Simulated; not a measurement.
**Ligand exchange: SiH(CH3)2Br + CH4 → SiH(CH3)3 + HBr**

Species: SiH(CH3)2Br, singlet; CH4 (methane) `C`, singlet; SiH(CH3)3 (trimethylsilane), singlet; HBr, singlet. The partners trade Br for CH3: Si–Br and H–CH3 bonds give way to Si–CH3 and H–Br.

Shapes, held fixed at every level: PBE0-D4/def2-TZVP. Programs: an electronic-structure code. The zero-point and thermal change to 298 K, harmonic and unscaled (PBE0-D4/def2-TZVP), is -9.0 kJ/mol.

```
              level                   kind  ΔH(298 K) (kJ/mol)  less CCSD(T)/def2-TZVPP core time (sum over the molecules)
        HF/def2-SVP           Hartree–Fock              +108.4                     +7.7                                  –
  PBE-D4/def2-TZVPP                    GGA              +101.9                     +1.2                               27 s
B3LYP-D4/def2-TZVPP          global hybrid              +104.7                     +4.0                               50 s
 PBE0-D4/def2-TZVPP          global hybrid              +104.6                     +3.9                               31 s
  B2PLYP/def2-TZVPP          double hybrid              +105.8                     +5.1                               56 s
   CCSD(T)/def2-SVP  coupled cluster or CI               +97.0                     -3.7                               47 s
    CCSD/def2-TZVPP  coupled cluster or CI              +101.1                     +0.4                                  –
 CCSD(T)/def2-TZVPP  coupled cluster or CI              +100.7                      0.0                             22 min
```

The highest level, CCSD(T)/def2-TZVPP, gives ΔH(298 K) = +100.7 kJ/mol; the levels span +97.0 to +108.4. The column of differences is taken from that level and isn't an error. No measured value is set beside it here. Relativity is left out for Br unless named. Correlated rows may include outer-core shells of Br, which these sets cover unevenly. Core time is wall time times threads, on shared x86 and Arm servers, and rough.

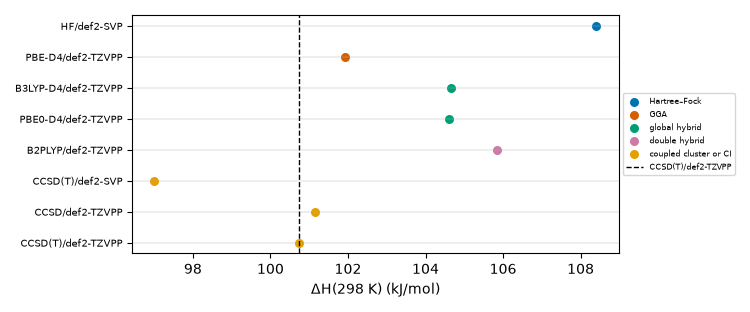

The values of the table, level by level.

Timing: 28 timed runs behind this (inputs of 2 to 14 atoms) took 0.2 s to 4.1 min of wall time each (median 2.3 s), on 2 to 4 threads of AMD EPYC 7R13 or Intel Xeon at 2.6 GHz (where recorded). Of these: PBE-D4/def2-TZVPP single point (4 runs), 0.3 to 4.1 s each; B3LYP-D4/def2-TZVPP single point (4 runs), 0.4 to 8 s each; CCSD(T)/def2-SVP single point (4 runs), 0.2 to 7 s each; PBE0-D4/def2-TZVP vibrational analysis (4 runs), 1.7 s to 4.1 min each. Each time covers all that its run computed. Some hosts were shared, so the times are rough. The program was a development build.
